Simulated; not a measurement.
# HfSb2: a trial structure relaxed, part 2 of 3

Aim: relax HfSb2 from this start, CaC2 type (I4/mmm, No. 139), and see where it ends.

DFT PBE, scalar-relativistic, plane waves, PAW. The steps go on from the part before.

**3. A loose first relaxation**

Input file input.yaml:

```yaml
crystal:
  lattice:
    - [-2.2479359595, 2.2479359595, 3.6868461237]
    - [2.2479359595, -2.2479359595, 3.6868461237]
    - [2.2479359595, 2.2479359595, -3.6868461237]
  atoms:
    - { symbol: Hf, position: [0.0, 0.0, 0.0] }
    - { symbol: Sb, position: [0.593, 0.593, 0.0] }
    - { symbol: Sb, position: [0.407, 0.407, 0.0] }
basis:
  ecutwfc: 420
kpoints:
  mp_grid: { grid: [6, 6, 6] }
hamiltonian:
  xc: pbe
scf:
  occupations: { method: gaussian, width: 0.1 }
  lower_state_search: "off"
output:
  forces: true
  stress: true
  eigenvalues: true
relax:
  adjacent_minimum: "off"
  f_tol: 0.04
  max_steps: 70
  cell: { stress_tol: 0.4 }
```

The run is started by

```sh
$ dft run input.yaml --threads 1 --pin off --max-ram 2560MiB --backend cpu --events-out ev --progress --plain --runs-dir out
```

Standard output:

```text
Warning: RAYON_NUM_THREADS=1 ignored (pool sized by the plan → 1); use --threads N
Engine: dft, aarch64-unknown-linux-gnu
Pseudopotentials: kind: paw
Pseudopotential: Hf, paw, valence charge 26, recommended cutoff 420 eV (normal), Hf.paw
Pseudopotential: Sb, paw, valence charge 15, recommended cutoff 420 eV (normal), Sb.paw
Functional definition: PBE
  parameter kappa = 0.804
  parameter beta = 0.06672455060314922
  exchange = pbe_x(kappa = kappa, mu = beta*pi^2/3)
  correlation = pbe_c(beta = beta)
Crystal: 3 atoms, lattice volume = 74.522 Å³
Basis set: ecut = 420 eV, 1477 PW (Γ), exchange–correlation on 72×72×72 points (8 copies of the dense FFT grid, shifted against one another)
Bands: 34, of which v1, the nominal top of the filled ones, is band 28 counted from 1 (27 counted from 0)
Symmetry: 16 space group operations
Space group: I4/mmm (ITA 139), of the structure as read, at distance tolerance 4.2e-5 Å
k-points: 30 of 216
Non-local potential: Hf, projectors of the file, l = 0: 3, l = 1: 2, l = 2: 2, l = 3: 3
Non-local potential: Sb, projectors of the file, l = 0: 2, l = 1: 2, l = 2: 2, l = 3: 2
PAW form: soft (Blöchl's): semilocal exchange-correlation on the pseudo side does not see the compensation charge
PAW one-centre angular grid: Hf, 590 points (default); XC on 64 Gauss nodes
PAW one-centre angular grid: Sb, 590 points (default); XC on 64 Gauss nodes
Initial density: superposition of atomic densities (neutral atoms: chi_scale 0, normalization atom), corrected by the library's trained network
Initial wavefunctions: pseudopotential atomic-orbital guess
Functional: x = pbe(κ = 0.804, μ = 0.2195149727645171), c = pbe(β = 0.06672455060314922)
SCF iter   1: F=—  HF=-28628.673839 eV  |F-HF|=—  |Δ(HF+E_count)|=         —  Δρ=9.52e-2  dr2=1.41e1  ethr=1.77e-3  ⟨swp⟩=8.5  Hψ=5779  notcnv=0
preconditioner: auto → LDOS  [metal: Δε(μ)=0.006 eV  Ē_g=12.018 eV  σ=0.100 eV  W_gap=0.04  n_scr=14 (ndim 8)  ℏωp=22.8 eV  f_vac=0.101  D(μ)=3.30/eV (n_scr^D=26)  β→1.0]
SCF iter   2: F=—  HF=-28624.186433 eV  |F-HF|=—  |Δ(HF+E_count)|=    4.49e0  Δρ=4.81e-2  dr2=1.29e0  ethr=1.77e-3  ⟨swp⟩=5.0  Hψ=3017  notcnv=0  defer=32
SCF iter   3: F=—  HF=-28624.504847 eV  |F-HF|=—  |Δ(HF+E_count)|=   3.18e-1  Δρ=1.52e-2  dr2=2.64e-1  ethr=1.77e-3  ⟨swp⟩=3.4  Hψ=2485  notcnv=0  defer=33
SCF iter   4: F=—  HF=-28624.485883 eV  |F-HF|=—  |Δ(HF+E_count)|=   1.90e-2  Δρ=7.80e-3  dr2=3.83e-2  ethr=4.71e-4  ⟨swp⟩=3.1  Hψ=2106  notcnv=0  defer=31
SCF iter   5: F=—  HF=-28624.443042 eV  |F-HF|=—  |Δ(HF+E_count)|=   4.28e-2  Δρ=3.01e-3  dr2=1.00e-2  ethr=6.84e-5  ⟨swp⟩=2.7  Hψ=2157  notcnv=0  defer=30
SCF iter   6: F=—  HF=-28624.441651 eV  |F-HF|=—  |Δ(HF+E_count)|=   1.39e-3  Δρ=1.43e-3  dr2=3.00e-3  ethr=1.79e-5  ⟨swp⟩=2.1  Hψ=1917  notcnv=0  defer=29
SCF iter   7: F=—  HF=-28624.441435 eV  |F-HF|=—  |Δ(HF+E_count)|=   2.15e-4  Δρ=6.39e-4  dr2=4.56e-4  ethr=5.35e-6  ⟨swp⟩=2.0  Hψ=1223  notcnv=0  defer=29
SCF iter   8: F=—  HF=-28624.441320 eV  |F-HF|=—  |Δ(HF+E_count)|=   1.15e-4  Δρ=1.35e-4  dr2=2.00e-5  ethr=8.14e-7  ⟨swp⟩=2.5  Hψ=1878  notcnv=0  defer=29
SCF iter   9: F=—  HF=-28624.441319 eV  |F-HF|=—  |Δ(HF+E_count)|=   1.72e-6  Δρ=3.85e-5  dr2=1.84e-6  ethr=3.56e-8  ⟨swp⟩=3.7  Hψ=2074  notcnv=0  defer=29
SCF iter  10: F=-28624.441319 eV  HF=-28624.441319 eV  |F-HF|=3.42e-8  |Δ(HF+E_count)|=   1.22e-7  Δρ=8.48e-6  dr2=2.96e-8  ethr=1.79e-10  ⟨swp⟩=12.5  Hψ=6887  notcnv=0
SCF 1 converged in 10 iterations: F = -28624.441319 eV  dr2 = 2.96e-8
relax step   1: F+E_penalty+E_count = -28624.44131858 eV  Δ(F+E_penalty+E_count) = +0.000e0 eV  max|allowed force component| = 2.348e2 eV/Å  Δτ_max = 0.0000 Å  P = +225.721 GPa  Ω = 74.522 Å³  (10 SCF iters, dr2 threshold 1.00e-7 eV, accepted)
Crystal: 3 atoms, lattice volume = 75.614 Å³
Basis set: ecut = 420 eV, 1501 PW (Γ), exchange–correlation on 72×72×72 points (8 copies of the dense FFT grid, shifted against one another)
Initial density: handed on by an earlier stage of this run
Initial wavefunctions: those handed on with the density
iter 1 solved again at ethr=3.69e-4 eV; its pass at ethr=3.10e-3 eV (dr2=2.06e-1 eV) is discarded
SCF iter   1: F=—  HF=-28674.623657 eV  |F-HF|=—  |Δ(HF+E_count)|=         —  Δρ=3.14e-2  dr2=2.08e-1  ethr=3.69e-4  ⟨swp⟩=1.0  Hψ=6289  notcnv=0
preconditioner: auto → Kerker (q_TF=auto, 2.595 Å⁻¹)  [metal: Δε(μ)=0.042 eV  Ē_g=11.326 eV  σ=0.100 eV  W_gap=0.23  n_scr=22 (ndim 8)  ℏωp=22.6 eV  f_vac=0.000  D(μ)=3.22/eV (n_scr^D=22)]
SCF iter   2: F=—  HF=-28674.453643 eV  |F-HF|=—  |Δ(HF+E_count)|=   1.70e-1  Δρ=1.74e-2  dr2=7.75e-2  ethr=3.69e-4  ⟨swp⟩=2.3  Hψ=2018  notcnv=0
SCF iter   3: F=—  HF=-28674.431079 eV  |F-HF|=—  |Δ(HF+E_count)|=   2.26e-2  Δρ=3.77e-3  dr2=6.61e-3  ethr=1.38e-4  ⟨swp⟩=2.0  Hψ=1998  notcnv=0
SCF iter   4: F=—  HF=-28674.431075 eV  |F-HF|=—  |Δ(HF+E_count)|=   4.15e-6  Δρ=1.09e-3  dr2=1.04e-3  ethr=1.18e-5  ⟨swp⟩=2.0  Hψ=1866  notcnv=0
SCF iter   5: F=—  HF=-28674.430453 eV  |F-HF|=—  |Δ(HF+E_count)|=   6.22e-4  Δρ=5.37e-4  dr2=1.78e-4  ethr=1.86e-6  ⟨swp⟩=2.0  Hψ=1870  notcnv=0
SCF iter   6: F=—  HF=-28674.430392 eV  |F-HF|=—  |Δ(HF+E_count)|=   6.14e-5  Δρ=1.72e-4  dr2=3.07e-5  ethr=3.18e-7  ⟨swp⟩=2.1  Hψ=1430  notcnv=0
SCF iter   7: F=—  HF=-28674.430393 eV  |F-HF|=—  |Δ(HF+E_count)|=   1.35e-6  Δρ=4.84e-5  dr2=3.13e-6  ethr=5.48e-8  ⟨swp⟩=2.0  Hψ=1176  notcnv=0
SCF iter   8: F=—  HF=-28674.430393 eV  |F-HF|=—  |Δ(HF+E_count)|=   2.12e-7  Δρ=1.56e-5  dr2=3.09e-7  ethr=5.59e-9  ⟨swp⟩=2.9  Hψ=1887  notcnv=0
SCF iter   9: F=-28674.430393 eV  HF=-28674.430393 eV  |F-HF|=1.47e-8  |Δ(HF+E_count)|=   4.96e-8  Δρ=6.61e-6  dr2=3.87e-8  ethr=5.36e-10  ⟨swp⟩=5.9  Hψ=4243  notcnv=0
SCF 2 converged in 9 iterations: F = -28674.430393 eV  dr2 = 3.87e-8
relax step   2: F+E_penalty+E_count = -28674.43039339 eV  Δ(F+E_penalty+E_count) = -4.999e1 eV  max|allowed force component| = 5.414e1 eV/Å  Δτ_max = 0.1950 Å  P = +66.810 GPa  Ω = 75.614 Å³  energy of the carried Pulay correction = -1.711e-3 eV  (9 SCF iters, dr2 threshold 3.00e-7 eV, accepted)
Crystal: 3 atoms, lattice volume = 78.214 Å³
Basis set: ecut = 420 eV, 1541 PW (Γ), exchange–correlation on 72×72×72 points (8 copies of the dense FFT grid, shifted against one another)
iter 1 solved again at ethr=2.08e-4 eV; its pass at ethr=3.10e-3 eV (dr2=1.16e-1 eV) is discarded
SCF iter   1: F=—  HF=-28681.129276 eV  |F-HF|=—  |Δ(HF+E_count)|=         —  Δρ=1.12e-2  dr2=1.18e-1  ethr=2.08e-4  ⟨swp⟩=1.2  Hψ=5464  notcnv=0
preconditioner: auto → Kerker (q_TF=auto, 2.581 Å⁻¹)  [metal: Δε(μ)=0.011 eV  Ē_g=11.195 eV  σ=0.100 eV  W_gap=0.06  n_scr=22 (ndim 8)  ℏωp=22.2 eV  f_vac=0.000  D(μ)=3.04/eV (n_scr^D=22)]
SCF iter   2: F=—  HF=-28681.105277 eV  |F-HF|=—  |Δ(HF+E_count)|=   2.40e-2  Δρ=5.45e-3  dr2=2.51e-2  ethr=2.08e-4  ⟨swp⟩=2.4  Hψ=1639  notcnv=0
SCF iter   3: F=—  HF=-28681.100187 eV  |F-HF|=—  |Δ(HF+E_count)|=   5.09e-3  Δρ=1.55e-3  dr2=2.17e-3  ethr=4.49e-5  ⟨swp⟩=2.7  Hψ=1987  notcnv=0
SCF iter   4: F=—  HF=-28681.099177 eV  |F-HF|=—  |Δ(HF+E_count)|=   1.01e-3  Δρ=8.99e-4  dr2=7.27e-4  ethr=3.87e-6  ⟨swp⟩=2.0  Hψ=1872  notcnv=0
SCF iter   5: F=—  HF=-28681.099039 eV  |F-HF|=—  |Δ(HF+E_count)|=   1.39e-4  Δρ=2.97e-4  dr2=9.44e-5  ethr=1.30e-6  ⟨swp⟩=2.0  Hψ=1392  notcnv=0
SCF iter   6: F=—  HF=-28681.099044 eV  |F-HF|=—  |Δ(HF+E_count)|=   5.23e-6  Δρ=7.16e-5  dr2=5.82e-6  ethr=1.69e-7  ⟨swp⟩=2.0  Hψ=1763  notcnv=0
SCF iter   7: F=—  HF=-28681.099044 eV  |F-HF|=—  |Δ(HF+E_count)|=   3.04e-7  Δρ=2.16e-5  dr2=5.50e-7  ethr=1.04e-8  ⟨swp⟩=2.0  Hψ=1861  notcnv=0
SCF iter   8: F=-28681.099044 eV  HF=-28681.099044 eV  |F-HF|=2.18e-8  |Δ(HF+E_count)|=   1.52e-8  Δρ=7.52e-6  dr2=4.16e-8  ethr=5.36e-10  ⟨swp⟩=7.0  Hψ=4847  notcnv=0
SCF 3 converged in 8 iterations: F = -28681.099044 eV  dr2 = 4.16e-8
relax step   3: F+E_penalty+E_count = -28681.09904410 eV  Δ(F+E_penalty+E_count) = -6.669e0 eV  max|allowed force component| = 3.208e1 eV/Å  Δτ_max = 0.0327 Å  P = +37.721 GPa  Ω = 78.214 Å³  energy of the carried Pulay correction = -5.684e-3 eV  (8 SCF iters, dr2 threshold 3.00e-7 eV, accepted)
[... from here on, the SCF cycles and remarks between the steps are left out ...]
relax step   4: F+E_penalty+E_count = -28686.69019763 eV  Δ(F+E_penalty+E_count) = -5.591e0 eV  max|allowed force component| = 1.405e1 eV/Å  Δτ_max = 0.0702 Å  P = +14.712 GPa  Ω = 77.941 Å³  energy of the carried Pulay correction = -5.273e-3 eV  (7 SCF iters, dr2 threshold 3.00e-7 eV, accepted)
relax step   5: F+E_penalty+E_count = -28689.52421965 eV  Δ(F+E_penalty+E_count) = -2.834e0 eV  max|allowed force component| = 5.932e0 eV/Å  Δτ_max = 0.0622 Å  P = +5.451 GPa  Ω = 73.938 Å³  energy of the carried Pulay correction = +9.246e-4 eV  (9 SCF iters, dr2 threshold 3.00e-7 eV, accepted)
relax step   6: F+E_penalty+E_count = -28690.78933744 eV  Δ(F+E_penalty+E_count) = -1.265e0 eV  max|allowed force component| = 2.542e0 eV/Å  Δτ_max = 0.0535 Å  P = +4.506 GPa  Ω = 68.974 Å³  energy of the carried Pulay correction = +9.091e-3 eV  (9 SCF iters, dr2 threshold 3.00e-7 eV, accepted)
relax step   7: F+E_penalty+E_count = -28691.11675928 eV  Δ(F+E_penalty+E_count) = -3.274e-1 eV  max|allowed force component| = 1.181e0 eV/Å  Δτ_max = 0.0370 Å  P = +5.757 GPa  Ω = 65.880 Å³  energy of the carried Pulay correction = +1.447e-2 eV  (8 SCF iters, dr2 threshold 3.00e-7 eV, accepted)
relax step   8: F+E_penalty+E_count = -28691.21655883 eV  Δ(F+E_penalty+E_count) = -9.980e-2 eV  max|allowed force component| = 6.646e-2 eV/Å  Δτ_max = 0.0596 Å  P = +2.563 GPa  Ω = 67.062 Å³  energy of the carried Pulay correction = +1.239e-2 eV  (7 SCF iters, dr2 threshold 3.00e-7 eV, accepted)
relax step   9: F+E_penalty+E_count = -28691.21529378 eV  Δ(F+E_penalty+E_count) = +1.265e-3 eV  max|allowed force component| = 8.201e-2 eV/Å  Δτ_max = 0.0071 Å  P = -1.550 GPa  Ω = 69.074 Å³  energy of the carried Pulay correction = +8.921e-3 eV  (8 SCF iters, dr2 threshold 3.00e-7 eV, accepted)
relax step  10: F+E_penalty+E_count = -28691.22658994 eV  Δ(F+E_penalty+E_count) = -1.130e-2 eV  max|allowed force component| = 6.650e-4 eV/Å  Δτ_max = 0.0006 Å  P = +0.000 GPa  Ω = 68.537 Å³  energy of the carried Pulay correction = +9.837e-3 eV  (7 SCF iters, dr2 threshold 3.00e-7 eV, accepted)
relax step  11: F+E_penalty+E_count = -28691.30525661 eV  Δ(F+E_penalty+E_count) = -7.867e-2 eV  max|allowed force component| = 2.157e-2 eV/Å  Δτ_max = 0.0000 Å  P = +1.495 GPa  Ω = 68.537 Å³  stress off target by 4.63e0 GPa  SCF on the basis re-selected at this cell (its energy is not comparable with the rows above)  (7 SCF iters)
relax step  12: F+E_penalty+E_count = -28691.32917877 eV  Δ(F+E_penalty+E_count) = -2.392e-2 eV  max|allowed force component| = 4.226e-2 eV/Å  Δτ_max = 0.0075 Å  P = +0.591 GPa  Ω = 68.934 Å³  energy of the carried Pulay correction = -1.125e-4 eV  (6 SCF iters, dr2 threshold 3.00e-7 eV, accepted)
relax step  13: F+E_penalty+E_count = -28691.33619383 eV  Δ(F+E_penalty+E_count) = -7.015e-3 eV  max|allowed force component| = 4.525e-2 eV/Å  Δτ_max = 0.0146 Å  P = -0.002 GPa  Ω = 69.320 Å³  energy of the carried Pulay correction = -2.215e-4 eV  (5 SCF iters, dr2 threshold 3.00e-7 eV, accepted)
relax step  14: F+E_penalty+E_count = -28691.33652207 eV  Δ(F+E_penalty+E_count) = -3.282e-4 eV  max|allowed force component| = 2.616e-3 eV/Å  Δτ_max = 0.0038 Å  P = -0.020 GPa  Ω = 69.305 Å³  energy of the carried Pulay correction = -2.169e-4 eV  (4 SCF iters, dr2 threshold 1.28e-7 eV, accepted)
Basis set: ecut = 420 eV, 1325 PW (Γ), exchange–correlation on 80×80×80 points (8 copies of the dense FFT grid, shifted against one another)
iter 1 solved again at ethr=4.59e-8 eV; its pass at ethr=3.10e-3 eV (dr2=2.57e-5 eV) is discarded
SCF iter   1: F=—  HF=-28691.336683 eV  |F-HF|=—  |Δ(HF+E_count)|=         —  Δρ=3.17e-5  dr2=1.90e-7  ethr=4.59e-8  ⟨swp⟩=4.1  Hψ=6522  notcnv=0
preconditioner: auto → Resta (q_TF=auto, 2.633 Å⁻¹)  ε∞=3.3  [insulator: Δε(μ)=0.126 eV  Ē_g=21.545 eV  σ=0.100 eV  W_gap=0.56  n_scr=24 (ndim 8)  ℏωp=32.8 eV  f_vac=0.000  D(μ)=1.30/eV (n_scr^D=10)  ε∞_Penn≈3.3]
SCF iter   2: F=—  HF=-28691.336684 eV  |F-HF|=—  |Δ(HF+E_count)|=   1.51e-6  Δρ=1.73e-5  dr2=5.79e-8  ethr=3.40e-10  ⟨swp⟩=2.0  Hψ=1815  notcnv=0
SCF iter   3: F=—  HF=-28691.336684 eV  |F-HF|=—  |Δ(HF+E_count)|=   1.05e-7  Δρ=2.96e-6  dr2=9.99e-9  ethr=1.03e-10  ⟨swp⟩=2.1  Hψ=1800  notcnv=0
SCF iter   4: F=-28691.336684 eV  HF=-28691.336684 eV  |F-HF|=6.91e-10  |Δ(HF+E_count)|=   1.79e-9  Δρ=1.00e-6  dr2=5.63e-10  ethr=3.43e-12  ⟨swp⟩=3.5  Hψ=4797  notcnv=0
SCF 15 converged in 4 iterations: F = -28691.336684 eV  dr2 = 5.63e-10
relax step  15: F+E_penalty+E_count = -28691.33668419 eV  Δ(F+E_penalty+E_count) = -1.621e-4 eV  max|allowed force component| = 2.797e-3 eV/Å  Δτ_max = 0.0000 Å  P = -0.023 GPa  Ω = 69.305 Å³  stress off target by 4.54e-2 GPa  SCF on the basis re-selected at this cell (its energy is not comparable with the rows above)  (4 SCF iters)
basis re-selected at this cell: Δ(F+E_penalty+E_count) = -1.621e-4 eV, ΔP = -0.003 GPa vs the last step (what re-selecting the basis moved, of the pressure what is left beyond the Pulay correction that the steps carried, after the strain that the cell walked since its last selection, with what the two solves' SCF thresholds leave and, on support functions, any second-order correction that the steps lacked; it is no measure of the basis error at this ecutwfc). The dense FFT grid was sized anew with the basis: this SCF ran on 40×40×40 points, the steps before it on 36×36×36, so part of this shift can come from that change (see relax.cell in the input reference). This SCF's stress stands 4.54e-2 GPa from its target on what of the cell is left free (relax.cell.stress_tol is 4.00e-1 GPa) and its largest allowed force component is 2.80e-3 eV/Å (relax.f_tol is 4.00e-2 eV/Å): within both
SCF converged after 4 iterations
Free energy (F): -28691.336684 eV
Harris-Foulkes:  -28691.336684 eV  (|F-HF|=6.91e-10)
Internal energy: -28691.330173 eV  (E = F + TS)
E sigma→0 (E₀):  -28691.333429 eV
Entropy (-TS):   -0.006511 eV (-2.170 meV/atom)
Fermi energy:    16.004224 eV
--- Per-component energies (eV) ---
  E_band       = -245.507489
  E_kinetic    = 838.079435
  E_local      = -8375.515458  (includes V_loc(G=0)·N_el)
  E_nonlocal   = -519.017997
  E_hartree    = 3917.817568
  E_xc         = -577.543944
  E_vxc        = -459.943688  (∫ρ·V_xc dr)
  E_paw        = -16078.389206  (= ΣΔE_a)
  E_vpaw       = 435.253555  (= ΣTr[D̂ρ^β])
  E_aug_tail   = -0.000004  (compensation charges beyond the density's cutoff)
  E_ewald      = -7896.760567
  E_smearing   = -0.006511  (= −TS)
  E_closure    = 0.000000  (closes the sum)
  Σ components = -28691.336684   (vs F -28691.336684, Δ=0.00e0)
--- Forces (eV/Å), atoms counted from 1 ---
  atom   1  Hf    -0.00000000     0.00000000     0.00000000
  atom   2  Sb     0.00000000    -0.00000000     0.00279696
  atom   3  Sb     0.00000000    -0.00000000    -0.00279696
  max |Σ_I F_I| component: 1.39e-17 eV/Å
--- Stress (GPa, compression-positive) ---
       -0.045373       0.000000       0.000000
        0.000000      -0.045373      -0.000000
        0.000000       0.000000       0.021061
  P = ⅓ Tr σ = -0.0232 GPa (-0.232 kbar)
--- Band table (eV; the first three rows and the last of 30) ---
  k-point 0: bands = ["-46.6566", "-15.3303", "-15.2773", "-15.2773", "-13.1789", "-13.1599", "-13.1499", "-13.1499", "-13.1465", "-13.1128", "-13.1128", "-13.1126", "-13.1019", "-13.0798", "3.0811", "3.3390", "3.3461", "3.3525", "3.3525", "3.3544", "3.3557", "3.3557", "8.9430", "10.3657", "13.7535", "13.7535", "14.8346", "16.3764", "17.0461", "17.0461", "17.7577", "18.8414", "19.5999", "20.1814"]
  k-point 1: bands = ["-46.6559", "-15.3263", "-15.2940", "-15.2926", "-13.1848", "-13.1653", "-13.1560", "-13.1479", "-13.1302", "-13.1194", "-13.1137", "-13.1067", "-13.0969", "-13.0766", "3.3419", "3.3478", "3.3481", "3.3512", "3.3523", "3.3524", "3.3565", "3.6670", "8.6038", "10.8258", "12.6145", "13.6527", "14.0516", "14.2645", "17.1537", "18.0839", "18.1666", "19.3322", "19.8054", "20.5741"]
  k-point 2: bands = ["-46.6544", "-15.3267", "-15.3240", "-15.3217", "-13.2010", "-13.1788", "-13.1609", "-13.1369", "-13.1185", "-13.1094", "-13.1046", "-13.0961", "-13.0936", "-13.0718", "3.3432", "3.3467", "3.3479", "3.3491", "3.3518", "3.3559", "3.3584", "5.1052", "8.1358", "10.5869", "11.1675", "13.1091", "13.5266", "13.7644", "17.2378", "17.9026", "18.5092", "19.1769", "19.6206", "19.8442"]
  k-point 29: bands = ["-46.6566", "-15.3275", "-15.2756", "-15.2756", "-13.2229", "-13.1755", "-13.1755", "-13.1560", "-13.1507", "-13.0978", "-13.0897", "-13.0897", "-13.0837", "-13.0779", "3.3418", "3.3463", "3.3518", "3.3518", "3.3543", "3.3557", "3.3557", "4.3757", "5.4055", "14.0955", "14.0955", "14.1454", "14.6046", "16.2222", "16.2222", "16.6022", "17.1499", "17.7814", "21.1139", "21.4721"]
--- Relaxed structure (13 steps of the walk, 13 accepted, 2 SCFs on fresh bases) ---
  F+E_penalty+E_count = -28691.33668419 eV   max|allowed force component| = 2.797e-3 eV/Å   (the final SCF, on the basis selected at the relaxed cell)
  cell:  # Å, volume = 69.3049 Å³
    - [-1.9017313567586631, 1.9017313567586631, 4.790775029630875]
    - [1.9017313567586631, -1.9017313567586631, 4.790775029630875]
    - [1.9017313567586631, 1.9017313567586631, -4.790775029630875]
  atoms:
    - { symbol: Hf, position: [-1.2253044744621205e-18, -1.2253044744621205e-18, 8.410845909632305e-35] }
    - { symbol: Sb, position: [0.6588252829739177, 0.6588252829739177, -3.770639520536632e-35] }
    - { symbol: Sb, position: [0.3411747170260821, 0.3411747170260821, -4.0120177334494205e-35] }
```

It took 76 s on 1 thread of Arm Neoverse V2, shared host; peak memory 0.41 GiB.

Relaxation path:

| step | E - E(step 1) (eV/cell) | largest force component (eV/Å) | pressure (GPa) | volume (Å³) |
| --- | --- | --- | --- | --- |
| 1 | 0.0000 | 234.7562 | 225.72 | 74.52 |
| 2 | -49.9891 | 54.1449 | 66.81 | 75.61 |
| 3 | -56.6577 | 32.0781 | 37.72 | 78.21 |
| 4 | -62.2489 | 14.0504 | 14.71 | 77.94 |
| 5 | -65.0829 | 5.9322 | 5.45 | 73.94 |
| 6 | -66.3480 | 2.5421 | 4.51 | 68.97 |
| 7 | -66.6754 | 1.1809 | 5.76 | 65.88 |
| 8 | -66.7752 | 0.0665 | 2.56 | 67.06 |
| 9 | -66.7740 | 0.0820 | -1.55 | 69.07 |
| 10 | -66.7853 | 0.0007 | 0.00 | 68.54 |
| 11 | -66.8639 | 0.0216 | 1.49 | 68.54 |
| 12 | -66.8879 | 0.0423 | 0.59 | 68.93 |
| 13 | -66.8949 | 0.0452 | 0.00 | 69.32 |
| 14 | -66.8952 | 0.0026 | -0.02 | 69.30 |
| 15 | -66.8954 | 0.0028 | -0.02 | 69.30 |

Step 1 is the start. Steps 11, 15 each repeat the geometry before them on a plane-wave basis chosen anew, so the energy can jump there without any move. The walk judges its steps with a correction for the finite basis (Pulay term) that this column leaves out, so accepted steps can climb here and lower ones be refused.

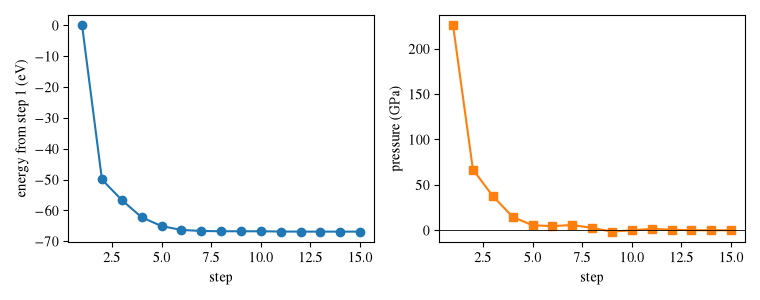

Energy and pressure along the relaxation.

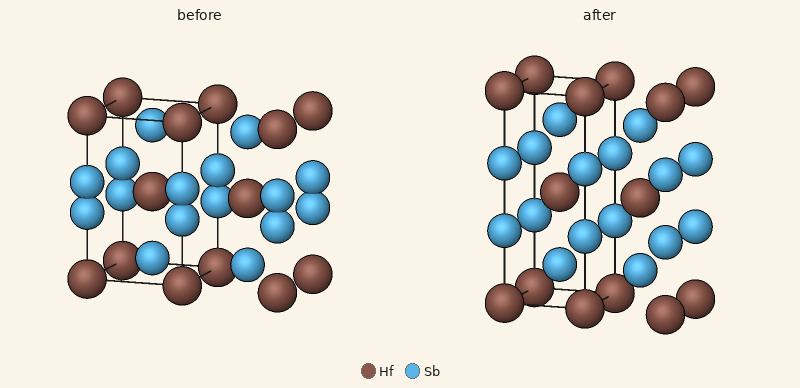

Before and after, at one scale.

Lengths and angles in the start's conventional setting:

|  | before | after | change |
| --- | --- | --- | --- |
| a (Å) | 4.496 | 3.803 | -15.4 % |
| b (Å) | 4.496 | 3.803 | -15.4 % |
| c (Å) | 7.374 | 9.582 | +29.9 % |
| volume (Å³/atom) | 24.84 | 23.10 | -7.0 % |
| shortest distance (Å) | 1.372 | 3.044 | +121.9 % |
| space group (0.01 Å) | I4/mmm | I4/mmm | same |

Forces and stress were held to the start's 16 operations: a distortion of lower symmetry was not tested.

(Continued in part 3 of 3.)
